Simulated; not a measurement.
# Molecular dynamics, with input and output: SiH3O2F (part 1 of 2)

System: SiH3O2F.
Method: RKS PBE-D4/def2-SVP.

One setting was made poor on purpose. It belongs to a series of runs on one base structure; here: dynamics from the start. Figures and captions count atoms from 1; the log counts them from 0 in places.

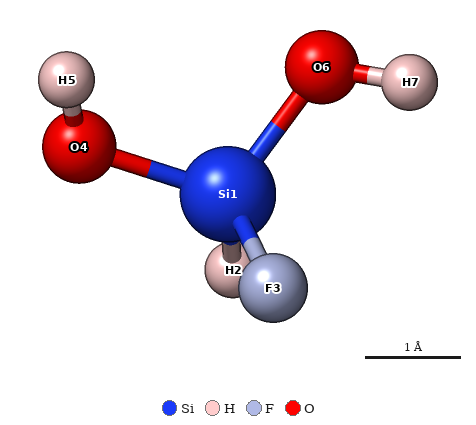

The input geometry (ball-and-stick view, seen at a tilt; atoms are numbered from 1 in the order of the input). Bond lengths as drawn: F–Si 1.64 Å, H–O 0.97 Å, H–Si 1.49 Å and O–Si 1.65 to 1.66 Å.

**Summary**

- outcome: finished
- mean temperature over the second half: 513 K
- trajectory: 150 steps, 150 fs
- ensemble: nvt_langevin
- temperature in the input: 500.0 K
- time step: 1.0 fs
- potential energy (last step): −14722.0151 eV
- mean-field energy (last step): −14721.9053 eV
- largest force (length of the vector) (last step): 3.230 eV/Å
- hardware: 1 thread of Arm Neoverse V1, 24 GiB of memory available, shared host
- wall time: 4.3 min
- peak memory: 0.12 GiB

**Remarks**

A deliberately poor setting: friction. So short a trajectory is not equilibrated. The logged temperature at the start can lie below the typed one, since it is counted over all degrees of freedom.

**The input**
```yaml
crystal:
  periodic: [false, false, false]
  atoms:
    - { symbol: Si, position_ang: [-0.184965, 0.020605, 0.17388] }
    - { symbol: H, position_ang: [0.154786, 0.225605, 1.605885] }
    - { symbol: F, position_ang: [1.220375, -0.236797, -0.626273] }
    - { symbol: O, position_ang: [-0.947063, 1.395079, -0.340395] }
    - { symbol: H, position_ang: [-1.413392, 1.318194, -1.19164] }
    - { symbol: O, position_ang: [-1.175662, -1.279135, -0.143476] }
    - { symbol: H, position_ang: [-0.732279, -2.139952, -0.23518] }
basis:
  gaussian: { orbitals: def2-SVP }
hamiltonian:
  xc: pbe
  dispersion: d4
md:
  timestep: 1.0
  n_steps: 150
  ensemble: nvt_langevin
  temperature: 500.0
  initial_velocities: maxwell_boltzmann
  seed: 222732
  friction: 0.5
```

Command:
```bash
dft run input.yaml --threads 1 --pin off --max-ram 2048MiB --backend cpu --events-out ev --progress --plain --runs-dir out
```

**The program's output**
```
Engine: dft, aarch64-unknown-linux-gnu
Functional definition: PBE
  parameter kappa = 0.804
  parameter beta = 0.06672455060314922
  exchange = pbe_x(kappa = kappa, mu = beta*pi^2/3)
  correlation = pbe_c(beta = beta)
804 factors; their error is unknown
mean field evaluation 1: about -14712.7367 eV, gradient 7.7e1 eV
mean field evaluation 2: about -14681.0792 eV, gradient 1.5e2 eV
mean field evaluation 4: about -14722.4131 eV, gradient 1.0e1 eV
mean field evaluation 8: about -14722.5726 eV, gradient 2.6e-1 eV
mean field evaluation 16: about -14722.5240 eV, gradient 5.5e-5 eV
mean field -14722.52402315 eV, -541.0427785656 hartree, gradient 5.5e-5 eV, S^2 0.000000; 0 other end points of the search recorded, 0 dependent functions left out
the calculation of the forces begins
reference -14722.52405085 eV, -541.0427795834 hartree; 21, 21 occupied and 54, 54 virtual orbitals, 804 factors
md step     0: t =     0.00 fs  T =   428.6 K  F+E_penalty+E_count = -14722.63379606 eV  E_kin = 0.387780 eV  (25 SCF iters)
these checks for a lower state are left out or cut short: starts, cluster_reference, orbital_swaps, neighbouring_geometries, increment
804 factors; their error is unknown
mean field -14722.51194366 eV, -541.0423346525 hartree, gradient 1.1e-5 eV, S^2 0.000000; 0 other end points of the search recorded, 0 dependent functions left out
the calculation of the forces begins
reference -14722.51197139 eV, -541.0423356714 hartree; 21, 21 occupied and 54, 54 virtual orbitals, 804 factors
md step     1: t =     1.00 fs  T =   673.6 K  F+E_penalty+E_count = -14722.62187877 eV  E_kin = 0.609478 eV  (27 SCF iters, 3 dispersion substeps)
[... from here on the SCF iterations and repeated set-up lines of each step are left out, up to the last step ...]
md step     2: t =     2.00 fs  T =   586.0 K  F+E_penalty+E_count = -14722.58659542 eV  E_kin = 0.530219 eV  (27 SCF iters, 3 dispersion substeps)
md step     3: t =     3.00 fs  T =   614.2 K  F+E_penalty+E_count = -14722.55022179 eV  E_kin = 0.555701 eV  (27 SCF iters, 3 dispersion substeps)
md step     4: t =     4.00 fs  T =   493.6 K  F+E_penalty+E_count = -14722.55330207 eV  E_kin = 0.446656 eV  (26 SCF iters, 3 dispersion substeps)
md step     5: t =     5.00 fs  T =   296.1 K  F+E_penalty+E_count = -14722.56244839 eV  E_kin = 0.267900 eV  (26 SCF iters, 3 dispersion substeps)
md step     6: t =     6.00 fs  T =   659.6 K  F+E_penalty+E_count = -14722.55435820 eV  E_kin = 0.596863 eV  (26 SCF iters, 3 dispersion substeps)
md step     7: t =     7.00 fs  T =   430.5 K  F+E_penalty+E_count = -14722.51085347 eV  E_kin = 0.389562 eV  (26 SCF iters, 3 dispersion substeps)
md step     8: t =     8.00 fs  T =   388.2 K  F+E_penalty+E_count = -14722.46668441 eV  E_kin = 0.351252 eV  (26 SCF iters, 3 dispersion substeps)
md step     9: t =     9.00 fs  T =   473.1 K  F+E_penalty+E_count = -14722.50137658 eV  E_kin = 0.428064 eV  (26 SCF iters, 3 dispersion substeps)
md step    10: t =    10.00 fs  T =   667.6 K  F+E_penalty+E_count = -14722.52408964 eV  E_kin = 0.604046 eV  (27 SCF iters, 3 dispersion substeps)
md step    11: t =    11.00 fs  T =   474.0 K  F+E_penalty+E_count = -14722.48440044 eV  E_kin = 0.428900 eV  (27 SCF iters, 3 dispersion substeps)
md step    12: t =    12.00 fs  T =   160.0 K  F+E_penalty+E_count = -14722.46197859 eV  E_kin = 0.144756 eV  (27 SCF iters, 3 dispersion substeps)
md step    13: t =    13.00 fs  T =   254.2 K  F+E_penalty+E_count = -14722.50051399 eV  E_kin = 0.230027 eV  (27 SCF iters, 3 dispersion substeps)
md step    14: t =    14.00 fs  T =   364.1 K  F+E_penalty+E_count = -14722.52182623 eV  E_kin = 0.329458 eV  (26 SCF iters, 3 dispersion substeps)
md step    15: t =    15.00 fs  T =   471.2 K  F+E_penalty+E_count = -14722.50158489 eV  E_kin = 0.426348 eV  (26 SCF iters, 3 dispersion substeps)
md step    16: t =    16.00 fs  T =   477.1 K  F+E_penalty+E_count = -14722.50176024 eV  E_kin = 0.431658 eV  (26 SCF iters, 3 dispersion substeps)
md step    17: t =    17.00 fs  T =   394.1 K  F+E_penalty+E_count = -14722.52983677 eV  E_kin = 0.356546 eV  (26 SCF iters, 3 dispersion substeps)
md step    18: t =    18.00 fs  T =   554.1 K  F+E_penalty+E_count = -14722.52061160 eV  E_kin = 0.501383 eV  (26 SCF iters, 3 dispersion substeps)
md step    19: t =    19.00 fs  T =   542.7 K  F+E_penalty+E_count = -14722.50906694 eV  E_kin = 0.491007 eV  (26 SCF iters, 3 dispersion substeps)
md step    20: t =    20.00 fs  T =   401.1 K  F+E_penalty+E_count = -14722.49838487 eV  E_kin = 0.362928 eV  (26 SCF iters, 3 dispersion substeps)
md step    21: t =    21.00 fs  T =   240.2 K  F+E_penalty+E_count = -14722.48723962 eV  E_kin = 0.217322 eV  (27 SCF iters, 3 dispersion substeps)
md step    22: t =    22.00 fs  T =   382.1 K  F+E_penalty+E_count = -14722.48518610 eV  E_kin = 0.345770 eV  (27 SCF iters, 3 dispersion substeps)
md step    23: t =    23.00 fs  T =   443.8 K  F+E_penalty+E_count = -14722.47118333 eV  E_kin = 0.401575 eV  (26 SCF iters, 3 dispersion substeps)
md step    24: t =    24.00 fs  T =   631.2 K  F+E_penalty+E_count = -14722.46735407 eV  E_kin = 0.571081 eV  (26 SCF iters, 3 dispersion substeps)
md step    25: t =    25.00 fs  T =   814.1 K  F+E_penalty+E_count = -14722.45801844 eV  E_kin = 0.736644 eV  (27 SCF iters, 3 dispersion substeps)
md step    26: t =    26.00 fs  T =   617.2 K  F+E_penalty+E_count = -14722.44552594 eV  E_kin = 0.558434 eV  (27 SCF iters, 3 dispersion substeps)
md step    27: t =    27.00 fs  T =   258.1 K  F+E_penalty+E_count = -14722.41817532 eV  E_kin = 0.233555 eV  (26 SCF iters, 3 dispersion substeps)
md step    28: t =    28.00 fs  T =   228.4 K  F+E_penalty+E_count = -14722.36833089 eV  E_kin = 0.206687 eV  (26 SCF iters, 3 dispersion substeps)
md step    29: t =    29.00 fs  T =   459.7 K  F+E_penalty+E_count = -14722.40278967 eV  E_kin = 0.415912 eV  (26 SCF iters, 3 dispersion substeps)
md step    30: t =    30.00 fs  T =   275.3 K  F+E_penalty+E_count = -14722.44476562 eV  E_kin = 0.249084 eV  (46 SCF iters, 3 dispersion substeps)
md step    31: t =    31.00 fs  T =   500.2 K  F+E_penalty+E_count = -14722.41889605 eV  E_kin = 0.452559 eV  (27 SCF iters, 3 dispersion substeps)
md step    32: t =    32.00 fs  T =   263.5 K  F+E_penalty+E_count = -14722.38129386 eV  E_kin = 0.238377 eV  (26 SCF iters, 3 dispersion substeps)
md step    33: t =    33.00 fs  T =   310.9 K  F+E_penalty+E_count = -14722.39622319 eV  E_kin = 0.281264 eV  (27 SCF iters, 3 dispersion substeps)
md step    34: t =    34.00 fs  T =   277.3 K  F+E_penalty+E_count = -14722.41382513 eV  E_kin = 0.250921 eV  (27 SCF iters, 3 dispersion substeps)
md step    35: t =    35.00 fs  T =   348.6 K  F+E_penalty+E_count = -14722.40544726 eV  E_kin = 0.315448 eV  (27 SCF iters, 3 dispersion substeps)
md step    36: t =    36.00 fs  T =   419.4 K  F+E_penalty+E_count = -14722.38220308 eV  E_kin = 0.379485 eV  (27 SCF iters, 3 dispersion substeps)
md step    37: t =    37.00 fs  T =   279.5 K  F+E_penalty+E_count = -14722.40377236 eV  E_kin = 0.252865 eV  (27 SCF iters, 3 dispersion substeps)
md step    38: t =    38.00 fs  T =   378.5 K  F+E_penalty+E_count = -14722.41304501 eV  E_kin = 0.342509 eV  (26 SCF iters, 3 dispersion substeps)
md step    39: t =    39.00 fs  T =   400.3 K  F+E_penalty+E_count = -14722.40452342 eV  E_kin = 0.362186 eV  (27 SCF iters, 3 dispersion substeps)
md step    40: t =    40.00 fs  T =   391.4 K  F+E_penalty+E_count = -14722.40233426 eV  E_kin = 0.354152 eV  (27 SCF iters, 3 dispersion substeps)
md step    41: t =    41.00 fs  T =   596.5 K  F+E_penalty+E_count = -14722.39348960 eV  E_kin = 0.539746 eV  (27 SCF iters, 3 dispersion substeps)
md step    42: t =    42.00 fs  T =   417.7 K  F+E_penalty+E_count = -14722.39072045 eV  E_kin = 0.377931 eV  (27 SCF iters, 3 dispersion substeps)
md step    43: t =    43.00 fs  T =   530.7 K  F+E_penalty+E_count = -14722.40221538 eV  E_kin = 0.480203 eV  (27 SCF iters, 3 dispersion substeps)
md step    44: t =    44.00 fs  T =   632.0 K  F+E_penalty+E_count = -14722.39983980 eV  E_kin = 0.571838 eV  (26 SCF iters, 3 dispersion substeps)
md step    45: t =    45.00 fs  T =   657.7 K  F+E_penalty+E_count = -14722.38249463 eV  E_kin = 0.595067 eV  (26 SCF iters, 3 dispersion substeps)
md step    46: t =    46.00 fs  T =   633.2 K  F+E_penalty+E_count = -14722.32160010 eV  E_kin = 0.572895 eV  (27 SCF iters, 3 dispersion substeps)
md step    47: t =    47.00 fs  T =   592.7 K  F+E_penalty+E_count = -14722.22975756 eV  E_kin = 0.536305 eV  (27 SCF iters, 3 dispersion substeps)
md step    48: t =    48.00 fs  T =   530.9 K  F+E_penalty+E_count = -14722.29081630 eV  E_kin = 0.480339 eV  (27 SCF iters, 3 dispersion substeps)
md step    49: t =    49.00 fs  T =   395.0 K  F+E_penalty+E_count = -14722.32020731 eV  E_kin = 0.357442 eV  (27 SCF iters, 3 dispersion substeps)
md step    50: t =    50.00 fs  T =   382.8 K  F+E_penalty+E_count = -14722.30759701 eV  E_kin = 0.346368 eV  (27 SCF iters, 3 dispersion substeps)
md step    51: t =    51.00 fs  T =   295.5 K  F+E_penalty+E_count = -14722.27869100 eV  E_kin = 0.267356 eV  (27 SCF iters, 3 dispersion substeps)
md step    52: t =    52.00 fs  T =   396.3 K  F+E_penalty+E_count = -14722.20691375 eV  E_kin = 0.358578 eV  (27 SCF iters, 3 dispersion substeps)
md step    53: t =    53.00 fs  T =   666.6 K  F+E_penalty+E_count = -14722.15848422 eV  E_kin = 0.603162 eV  (27 SCF iters, 3 dispersion substeps)
md step    54: t =    54.00 fs  T =   497.1 K  F+E_penalty+E_count = -14722.16676023 eV  E_kin = 0.449773 eV  (27 SCF iters, 3 dispersion substeps)
md step    55: t =    55.00 fs  T =   327.1 K  F+E_penalty+E_count = -14722.16689200 eV  E_kin = 0.295977 eV  (28 SCF iters, 3 dispersion substeps)
md step    56: t =    56.00 fs  T =   335.3 K  F+E_penalty+E_count = -14722.15653640 eV  E_kin = 0.303383 eV  (27 SCF iters, 3 dispersion substeps)
md step    57: t =    57.00 fs  T =   532.7 K  F+E_penalty+E_count = -14722.14108123 eV  E_kin = 0.482033 eV  (27 SCF iters, 3 dispersion substeps)
md step    58: t =    58.00 fs  T =   405.9 K  F+E_penalty+E_count = -14722.14607019 eV  E_kin = 0.367234 eV  (26 SCF iters, 3 dispersion substeps)
md step    59: t =    59.00 fs  T =   652.7 K  F+E_penalty+E_count = -14722.20538443 eV  E_kin = 0.590616 eV  (27 SCF iters, 3 dispersion substeps)
md step    60: t =    60.00 fs  T =   533.3 K  F+E_penalty+E_count = -14722.22884745 eV  E_kin = 0.482567 eV  (27 SCF iters, 3 dispersion substeps)
md step    61: t =    61.00 fs  T =   377.5 K  F+E_penalty+E_count = -14722.22399511 eV  E_kin = 0.341614 eV  (26 SCF iters, 3 dispersion substeps)
md step    62: t =    62.00 fs  T =   545.2 K  F+E_penalty+E_count = -14722.25050352 eV  E_kin = 0.493305 eV  (26 SCF iters, 3 dispersion substeps)
md step    63: t =    63.00 fs  T =   536.9 K  F+E_penalty+E_count = -14722.27775757 eV  E_kin = 0.485825 eV  (27 SCF iters, 3 dispersion substeps)
md step    64: t =    64.00 fs  T =   498.5 K  F+E_penalty+E_count = -14722.27159322 eV  E_kin = 0.451039 eV  (26 SCF iters, 3 dispersion substeps)
md step    65: t =    65.00 fs  T =   698.3 K  F+E_penalty+E_count = -14722.28940745 eV  E_kin = 0.631880 eV  (27 SCF iters, 3 dispersion substeps)
md step    66: t =    66.00 fs  T =   521.4 K  F+E_penalty+E_count = -14722.30618340 eV  E_kin = 0.471744 eV  (27 SCF iters, 3 dispersion substeps)
md step    67: t =    67.00 fs  T =   556.7 K  F+E_penalty+E_count = -14722.30035712 eV  E_kin = 0.503698 eV  (27 SCF iters, 3 dispersion substeps)
md step    68: t =    68.00 fs  T =   723.3 K  F+E_penalty+E_count = -14722.25361387 eV  E_kin = 0.654432 eV  (28 SCF iters, 3 dispersion substeps)
md step    69: t =    69.00 fs  T =   641.6 K  F+E_penalty+E_count = -14722.25379282 eV  E_kin = 0.580554 eV  (27 SCF iters, 3 dispersion substeps)
md step    70: t =    70.00 fs  T =   551.2 K  F+E_penalty+E_count = -14722.26701139 eV  E_kin = 0.498696 eV  (27 SCF iters, 3 dispersion substeps)
md step    71: t =    71.00 fs  T =   390.9 K  F+E_penalty+E_count = -14722.30732629 eV  E_kin = 0.353722 eV  (27 SCF iters, 3 dispersion substeps)
md step    72: t =    72.00 fs  T =   487.3 K  F+E_penalty+E_count = -14722.34038658 eV  E_kin = 0.440924 eV  (27 SCF iters, 3 dispersion substeps)
md step    73: t =    73.00 fs  T =   485.4 K  F+E_penalty+E_count = -14722.34806073 eV  E_kin = 0.439224 eV  (27 SCF iters, 3 dispersion substeps)
md step    74: t =    74.00 fs  T =   515.6 K  F+E_penalty+E_count = -14722.30663590 eV  E_kin = 0.466494 eV  (27 SCF iters, 3 dispersion substeps)
md step    75: t =    75.00 fs  T =   841.6 K  F+E_penalty+E_count = -14722.29876323 eV  E_kin = 0.761534 eV  (27 SCF iters, 3 dispersion substeps)
md step    76: t =    76.00 fs  T =   754.1 K  F+E_penalty+E_count = -14722.34764465 eV  E_kin = 0.682352 eV  (27 SCF iters, 3 dispersion substeps)
md step    77: t =    77.00 fs  T =   499.9 K  F+E_penalty+E_count = -14722.35323195 eV  E_kin = 0.452357 eV  (27 SCF iters, 3 dispersion substeps)
md step    78: t =    78.00 fs  T =   594.1 K  F+E_penalty+E_count = -14722.33093615 eV  E_kin = 0.537561 eV  (26 SCF iters, 3 dispersion substeps)
md step    79: t =    79.00 fs  T =   398.6 K  F+E_penalty+E_count = -14722.36125015 eV  E_kin = 0.360636 eV  (26 SCF iters, 3 dispersion substeps)
md step    80: t =    80.00 fs  T =   490.2 K  F+E_penalty+E_count = -14722.38012837 eV  E_kin = 0.443561 eV  (27 SCF iters, 3 dispersion substeps)
md step    81: t =    81.00 fs  T =   452.7 K  F+E_penalty+E_count = -14722.35785529 eV  E_kin = 0.409595 eV  (27 SCF iters, 3 dispersion substeps)
md step    82: t =    82.00 fs  T =   471.6 K  F+E_penalty+E_count = -14722.32329148 eV  E_kin = 0.426675 eV  (26 SCF iters, 3 dispersion substeps)
md step    83: t =    83.00 fs  T =   425.0 K  F+E_penalty+E_count = -14722.39820742 eV  E_kin = 0.384565 eV  (27 SCF iters, 3 dispersion substeps)
md step    84: t =    84.00 fs  T =   585.5 K  F+E_penalty+E_count = -14722.47828185 eV  E_kin = 0.529773 eV  (27 SCF iters, 3 dispersion substeps)
md step    85: t =    85.00 fs  T =   583.7 K  F+E_penalty+E_count = -14722.48227920 eV  E_kin = 0.528108 eV  (27 SCF iters, 3 dispersion substeps)
md step    86: t =    86.00 fs  T =   493.6 K  F+E_penalty+E_count = -14722.48175660 eV  E_kin = 0.446594 eV  (27 SCF iters, 3 dispersion substeps)
md step    87: t =    87.00 fs  T =   443.5 K  F+E_penalty+E_count = -14722.46331023 eV  E_kin = 0.401268 eV  (27 SCF iters, 3 dispersion substeps)
md step    88: t =    88.00 fs  T =   201.2 K  F+E_penalty+E_count = -14722.42229337 eV  E_kin = 0.182035 eV  (27 SCF iters, 3 dispersion substeps)
md step    89: t =    89.00 fs  T =   348.0 K  F+E_penalty+E_count = -14722.41676559 eV  E_kin = 0.314860 eV  (27 SCF iters, 3 dispersion substeps)
md step    90: t =    90.00 fs  T =   413.3 K  F+E_penalty+E_count = -14722.42554652 eV  E_kin = 0.373993 eV  (27 SCF iters, 3 dispersion substeps)
md step    91: t =    91.00 fs  T =   559.0 K  F+E_penalty+E_count = -14722.42435989 eV  E_kin = 0.505837 eV  (27 SCF iters, 3 dispersion substeps)
md step    92: t =    92.00 fs  T =   480.4 K  F+E_penalty+E_count = -14722.41878162 eV  E_kin = 0.434690 eV  (27 SCF iters, 3 dispersion substeps)
md step    93: t =    93.00 fs  T =   470.5 K  F+E_penalty+E_count = -14722.36327148 eV  E_kin = 0.425682 eV  (27 SCF iters, 3 dispersion substeps)
md step    94: t =    94.00 fs  T =   312.2 K  F+E_penalty+E_count = -14722.23613017 eV  E_kin = 0.282513 eV  (27 SCF iters, 3 dispersion substeps)
md step    95: t =    95.00 fs  T =   452.5 K  F+E_penalty+E_count = -14722.21545560 eV  E_kin = 0.409396 eV  (27 SCF iters, 3 dispersion substeps)
md step    96: t =    96.00 fs  T =   521.7 K  F+E_penalty+E_count = -14722.35415410 eV  E_kin = 0.472000 eV  (27 SCF iters, 3 dispersion substeps)
md step    97: t =    97.00 fs  T =   385.8 K  F+E_penalty+E_count = -14722.39726722 eV  E_kin = 0.349114 eV  (26 SCF iters, 3 dispersion substeps)
md step    98: t =    98.00 fs  T =   579.8 K  F+E_penalty+E_count = -14722.39451129 eV  E_kin = 0.524653 eV  (26 SCF iters, 3 dispersion substeps)
md step    99: t =    99.00 fs  T =   782.9 K  F+E_penalty+E_count = -14722.38714410 eV  E_kin = 0.708358 eV  (27 SCF iters, 3 dispersion substeps)
md step   100: t =   100.00 fs  T =   659.1 K  F+E_penalty+E_count = -14722.40039591 eV  E_kin = 0.596325 eV  (27 SCF iters, 3 dispersion substeps)
md step   101: t =   101.00 fs  T =   527.0 K  F+E_penalty+E_count = -14722.39511717 eV  E_kin = 0.476846 eV  (27 SCF iters, 3 dispersion substeps)
md step   102: t =   102.00 fs  T =   358.2 K  F+E_penalty+E_count = -14722.39359513 eV  E_kin = 0.324070 eV  (27 SCF iters, 3 dispersion substeps)
md step   103: t =   103.00 fs  T =   551.9 K  F+E_penalty+E_count = -14722.39039356 eV  E_kin = 0.499394 eV  (27 SCF iters, 3 dispersion substeps)
md step   104: t =   104.00 fs  T =   486.4 K  F+E_penalty+E_count = -14722.40489290 eV  E_kin = 0.440141 eV  (27 SCF iters, 3 dispersion substeps)
md step   105: t =   105.00 fs  T =   565.1 K  F+E_penalty+E_count = -14722.45531623 eV  E_kin = 0.511341 eV  (27 SCF iters, 3 dispersion substeps)
md step   106: t =   106.00 fs  T =   655.6 K  F+E_penalty+E_count = -14722.42330836 eV  E_kin = 0.593155 eV  (28 SCF iters, 3 dispersion substeps)
md step   107: t =   107.00 fs  T =   218.3 K  F+E_penalty+E_count = -14722.39593302 eV  E_kin = 0.197537 eV  (27 SCF iters, 3 dispersion substeps)
md step   108: t =   108.00 fs  T =   383.2 K  F+E_penalty+E_count = -14722.38981064 eV  E_kin = 0.346764 eV  (28 SCF iters, 3 dispersion substeps)
md step   109: t =   109.00 fs  T =   367.3 K  F+E_penalty+E_count = -14722.38969038 eV  E_kin = 0.332357 eV  (27 SCF iters, 3 dispersion substeps)
md step   110: t =   110.00 fs  T =   364.5 K  F+E_penalty+E_count = -14722.42086380 eV  E_kin = 0.329767 eV  (26 SCF iters, 3 dispersion substeps)
```
